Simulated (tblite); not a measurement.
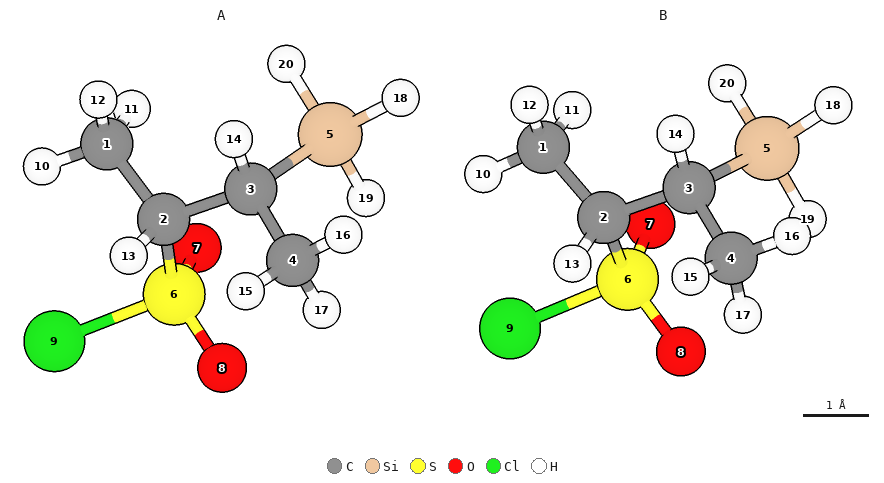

Two geometries of C4H11ClO2SSi, drawn at one scale. One is the start of a relaxation, the other its converged end. The picture is a ball-and-stick view, seen at a tilt.

Theory: tblite, GFN2-xTB geometry optimisation, gas phase. 

### Which of the two is the end point?

Structure B is the relaxed one. After 90 geometry steps the energy has fallen by 40.5 kJ/mol. O7 moves most after the best rigid fit: 0.43 Å. By element the largest moves are O 0.43 Å, H 0.41 Å, Cl 0.31 Å, S 0.29 Å, Si 0.28 Å, C 0.14 Å. Near-neighbour distances that change, for instance: Si5–S6 3.588 → 3.067 Å, C2–C3 1.578 → 1.515 Å, Si5–H20 1.486 → 1.460 Å, Si5–H19 1.478 → 1.454 Å. Among the angles between lasting bonds that change: C3–C2–S6 115.0° → 106.4°, C3–Si5–H18 108.8° → 101.9°, C1–C2–S6 111.3° → 106.2°.
